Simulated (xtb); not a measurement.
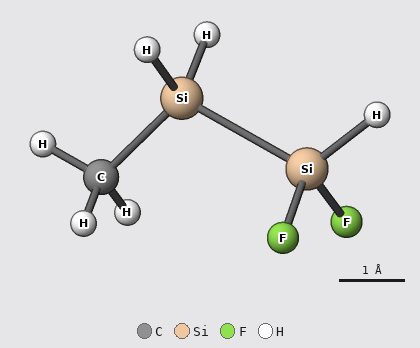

Figure 1. The input geometry (ball-and-stick view, seen at a tilt). Bond lengths as drawn: C–H 1.09 Å, C–Si 1.87 Å, F–Si 1.60 Å, H–Si 1.48 to 1.49 Å and Si–Si 2.34 Å.

# Geometry relaxation, with input and output: CH6F2Si2 (part 1 of 3)

System: CH6F2Si2, SMILES C[SiH2][SiH](F)F.
Method: GFN1-xTB (xtb 6.7.1).

The geometry comes from this level: PBE0-D4/def2-TZVP.

## What the program printed
```
* xtb version 6.7.1
   ID    Z sym.   atoms
    1    6 C      1
    2   14 Si     2, 3
    3    9 F      4, 5
    4    1 H      6-11

           -------------------------------------------------
          |                Calculation Setup                |
           -------------------------------------------------

          program call               : xtb --ohess vtight --gfn 1 -u 0 -- start.xyz
          coordinate file            : start.xyz
          omp threads                :                     1

           -------------------------------------------------
          |                 G F N 1 - x T B                 |
           -------------------------------------------------

      * Hamiltonian:
        H0-scaling (s, p, d)           1.850000    2.250000    2.000000
        zeta-weighting                 0.000000
      * Dispersion:
        s8                             2.400000
        a1                             0.630000
        a2                             5.000000
        s9                             0.000000
      * Repulsion:
        kExp                           1.500000
        rExp                           1.000000
      * Coulomb:
        alpha                          2.000000
        third order                    atomic
        anisotropic                    false
      * Halogen bond correction:
        rad-scale                      1.300000
        damping                        0.440000

          ...................................................
          :                      SETUP                      :
          :.................................................:
          :  # basis functions                  44          :
          :  # atomic orbitals                  42          :
          :  # shells                           24          :
          :  # electrons                        32          :
          :  # halogen bonds                     0          :
          :  max. iterations                   250          :
          :  Hamiltonian                  GFN1-xTB          :
          :  restarted?                      false          :
          :  GBSA solvation                  false          :
          :  PC potential                    false          :
          :  electronic temp.          300.0000000     K    :
          :  accuracy                    1.0000000          :
          :  -> integral cutoff          0.2500000E+02      :
          :  -> integral neglect         0.1000000E-07      :
          :  -> SCF convergence          0.1000000E-05 Eh   :
          :  -> wf. convergence          0.2000000E-04 e    :
          :  Broyden damping             0.4000000          :
          :  net charge                          0          :
          :  unpaired electrons                  0          :
          ...................................................

 iter      E             dE          RMSdq      gap      omega  full diag
   1    -19.5967422 -0.195967E+02  0.696E+00    4.80       0.0  T
   2    -19.6114897 -0.147475E-01  0.408E+00    4.66       1.0  T
   3    -19.6109259  0.563783E-03  0.498E-01    4.54       1.0  T
   4    -19.6127030 -0.177710E-02  0.210E-01    4.62       1.0  T
   5    -19.6133597 -0.656658E-03  0.423E-02    4.63       1.0  T
   6    -19.6133643 -0.464076E-05  0.188E-02    4.62       1.6  T
   7    -19.6133676 -0.327181E-05  0.542E-03    4.62       5.6  T
   8    -19.6133680 -0.434664E-06  0.373E-04    4.62      80.9  T
   9    -19.6133680 -0.175318E-08  0.468E-05    4.62     643.6  T
  10    -19.6133680 -0.185842E-10  0.111E-05    4.62    2710.7  T

   *** convergence criteria satisfied after 10 iterations ***

         #    Occupation            Energy/Eh            Energy/eV
      -------------------------------------------------------------
         1        2.0000           -0.8375401             -22.7906
       ...           ...                  ...                  ...
        10        2.0000           -0.5273544             -14.3500
        11        2.0000           -0.5244455             -14.2709
        12        2.0000           -0.5243849             -14.2692
        13        2.0000           -0.5002769             -13.6132
        14        2.0000           -0.4705179             -12.8034
        15        2.0000           -0.4555528             -12.3962
        16        2.0000           -0.4094601             -11.1420 (HOMO)
        17                         -0.2394970              -6.5170 (LUMO)
        18                         -0.2281996              -6.2096
        19                         -0.1741721              -4.7395
        20                         -0.1512590              -4.1160
        21                         -0.1385775              -3.7709
       ...                                ...                  ...
        42                          1.4149675              38.5032
      -------------------------------------------------------------
                  HL-Gap            0.1699631 Eh            4.6249 eV
             Fermi-level           -0.3244785 Eh           -8.8295 eV

 SCC (total)                   0 d,  0 h,  0 min,  0.013 sec
 SCC setup                      ...        0 min,  0.000 sec (  0.734%)
 Dispersion                     ...        0 min,  0.000 sec (  0.320%)
 classical contributions        ...        0 min,  0.000 sec (  0.177%)
 integral evaluation            ...        0 min,  0.003 sec ( 23.650%)
 iterations                     ...        0 min,  0.004 sec ( 27.994%)
 molecular gradient             ...        0 min,  0.006 sec ( 45.416%)
 printout                       ...        0 min,  0.000 sec (  1.467%)

         :::::::::::::::::::::::::::::::::::::::::::::::::::::
         ::                     SUMMARY                     ::
         :::::::::::::::::::::::::::::::::::::::::::::::::::::
         :: total energy             -19.498943470060 Eh    ::
         :: gradient norm              0.030858689196 Eh/a0 ::
         :: HOMO-LUMO gap              4.624930808961 eV    ::
         ::.................................................::
         :: SCC energy               -19.613368002099 Eh    ::
         :: -> electrostatic           0.026890671375 Eh    ::
         :: repulsion energy           0.117990361462 Eh    ::
         :: dispersion energy         -0.003565829424 Eh    ::
         :: halogen bond corr.         0.000000000000 Eh    ::
         :: add. restraining           0.000000000000 Eh    ::
         :: total charge               0.000000000000 e     ::
         :::::::::::::::::::::::::::::::::::::::::::::::::::::

      -----------------------------------------------------------
     |                   =====================                   |
     |                        A N C O P T                        |
     |                   =====================                   |
     |               Approximate Normal Coordinate               |
     |                Rational Function Optimizer                |
      -----------------------------------------------------------
      -----------------------------------------------------------
     |                   =====================                   |
     |                        A N C O P T                        |
     |                   =====================                   |
     |               Approximate Normal Coordinate               |
     |                Rational Function Optimizer                |
      -----------------------------------------------------------

          ...................................................
          :                      SETUP                      :
          :.................................................:
          :   optimization level         verytight          :
          :   max. optcycles                   220          :
          :   ANC micro-cycles                  20          :
          :   degrees of freedom                27          :
          :.................................................:
          :   RF solver                   davidson          :
          :   write xtbopt.log                true          :
          :   linear?                        false          :
          :   energy convergence         0.1000000E-06 Eh   :
          :   grad. convergence          0.2000000E-03 Eh/α :
          :   maxmium RF displ.          1.0000000          :
          :   Hlow (freq-cutoff)         0.1000000E-01      :
          :   Hmax (freq-cutoff)         5.0000000          :
          :   S6 in model hess.         20.0000000          :
          ...................................................

generating ANC from exact Hessian ...
Using Lindh-Hessian (1995)
 Shifting diagonal of input Hessian by    1.0388199315783487E-002
 Lowest  eigenvalues of input Hessian
    0.010000    0.000000    0.000000    0.000000    0.000000    0.000000
    0.000000    0.011322    0.011962    0.014090    0.015012    0.016775
    0.017774    0.022770    0.026671    0.036403    0.054938    0.062923
 Highest eigenvalues
    0.535029    0.953246    1.074369    1.075521    1.491570    1.853208

........................................................................
.............................. CYCLE    1 ..............................
........................................................................

 iter      E             dE          RMSdq      gap      omega  full diag
   1    -19.6133680 -0.196134E+02  0.491E-06    4.62       0.0  T
   2    -19.6133680 -0.294875E-12  0.202E-06    4.62   14943.7  T
   3    -19.6133680 -0.426326E-13  0.100E-06    4.62   30035.9  T
     SCC iter.                  ...        0 min,  0.001 sec
     gradient                   ...        0 min,  0.005 sec
 * total energy  :   -19.4989435 Eh     change       -0.5329071E-12 Eh
   gradient norm :     0.0308586 Eh/α   predicted     0.0000000E+00 (-100.00%)
   displ. norm   :     0.4027729 α      lambda       -0.7387972E-02
   maximum displ.:     0.3405013 α      in ANC's #7, #17, #9, ...

........................................................................
.............................. CYCLE    2 ..............................
........................................................................

 iter      E             dE          RMSdq      gap      omega  full diag
   1    -19.6176202 -0.196176E+02  0.651E-02    4.63       0.0  T
   2    -19.6177015 -0.812501E-04  0.359E-02    4.62       1.0  T
   3    -19.6177112 -0.971257E-05  0.194E-02    4.63       1.6  T
   4    -19.6177120 -0.776862E-06  0.903E-03    4.63       3.3  T
   5    -19.6177121 -0.149379E-06  0.137E-03    4.63      22.0  T
   6    -19.6177121 -0.103293E-07  0.500E-04    4.63      60.3  T
   7    -19.6177121 -0.239208E-09  0.118E-04    4.63     254.5  T
   8    -19.6177121 -0.101856E-10  0.905E-06    4.63    3330.8  T
     SCC iter.                  ...        0 min,  0.002 sec
     gradient                   ...        0 min,  0.005 sec
 * total energy  :   -19.5027651 Eh     change       -0.3821617E-02 Eh
   gradient norm :     0.0174571 Eh/α   predicted    -0.4293247E-02 (  12.34%)
   displ. norm   :     0.2273126 α      lambda       -0.1799487E-02
   maximum displ.:     0.1520983 α      in ANC's #4, #10, #7, ...

........................................................................
.............................. CYCLE    3 ..............................
........................................................................

 iter      E             dE          RMSdq      gap      omega  full diag
   1    -19.6163027 -0.196163E+02  0.613E-02    4.62       0.0  T
   2    -19.6163216 -0.189579E-04  0.314E-02    4.62       1.0  T
   3    -19.6163220 -0.401341E-06  0.135E-02    4.62       2.2  T
   4    -19.6163237 -0.165385E-05  0.415E-03    4.62       7.3  T
   5    -19.6163237 -0.364821E-07  0.800E-04    4.62      37.7  T
   6    -19.6163237 -0.409940E-08  0.264E-04    4.62     114.1  T
   7    -19.6163237 -0.114003E-09  0.601E-05    4.62     502.0  T
   8    -19.6163237 -0.435563E-11  0.471E-06    4.62    6401.5  T
     SCC iter.                  ...        0 min,  0.002 sec
     gradient                   ...        0 min,  0.005 sec
 * total energy  :   -19.5032952 Eh     change       -0.5301479E-03 Eh
   gradient norm :     0.0081447 Eh/α   predicted    -0.9462334E-03 (  78.48%)
   displ. norm   :     0.0721585 α      lambda       -0.3362601E-03
   maximum displ.:     0.0427188 α      in ANC's #10, #9, #7, ...

........................................................................
.............................. CYCLE    4 ..............................
........................................................................

 iter      E             dE          RMSdq      gap      omega  full diag
   1    -19.6179959 -0.196180E+02  0.187E-02    4.61       0.0  T
   2    -19.6179972 -0.127247E-05  0.108E-02    4.60       2.8  T
   3    -19.6179972 -0.323569E-07  0.466E-03    4.60       6.5  T
   4    -19.6179973 -0.101797E-06  0.122E-03    4.60      24.7  T
   5    -19.6179973 -0.103825E-07  0.449E-04    4.60      67.1  T
   6    -19.6179973 -0.103363E-09  0.806E-05    4.60     374.2  T
   7    -19.6179973 -0.108891E-10  0.642E-06    4.60    4696.4  T
     SCC iter.                  ...        0 min,  0.002 sec
     gradient                   ...        0 min,  0.005 sec
 * total energy  :   -19.5034769 Eh     change       -0.1816790E-03 Eh
   gradient norm :     0.0025904 Eh/α   predicted    -0.1690055E-03 (  -6.98%)
   displ. norm   :     0.0335691 α      lambda       -0.3691653E-04
   maximum displ.:     0.0208413 α      in ANC's #10, #7, #9, ...

........................................................................
.............................. CYCLE    5 ..............................
........................................................................

 iter      E             dE          RMSdq      gap      omega  full diag
   1    -19.6180498 -0.196180E+02  0.570E-03    4.61       0.0  T
   2    -19.6180502 -0.416383E-06  0.310E-03    4.61       9.7  T
   3    -19.6180503 -0.457939E-07  0.142E-03    4.61      21.2  T
   4    -19.6180503 -0.119564E-07  0.534E-04    4.61      56.4  T
   5    -19.6180503 -0.211454E-09  0.114E-04    4.61     265.3  T
   6    -19.6180503 -0.457803E-10  0.392E-05    4.61     769.5  T
     SCC iter.                  ...        0 min,  0.002 sec
     gradient                   ...        0 min,  0.005 sec
 * total energy  :   -19.5034972 Eh     change       -0.2033148E-04 Eh
   gradient norm :     0.0014379 Eh/α   predicted    -0.1847920E-04 (  -9.11%)
   displ. norm   :     0.0373756 α      lambda       -0.1120509E-04
   maximum displ.:     0.0292746 α      in ANC's #4, #10, #2, ...

........................................................................
.............................. CYCLE    6 ..............................
........................................................................
```

Timing: the xtb run behind this (11 atoms in its input) took 0.8 s on one thread of Intel Xeon Platinum 8488C (Sapphire Rapids). Command: `xtb --ohess vtight --gfn 1 -u 0 -- start.xyz > start.out 2> xtb.err`. The host was shared, so the time is rough.
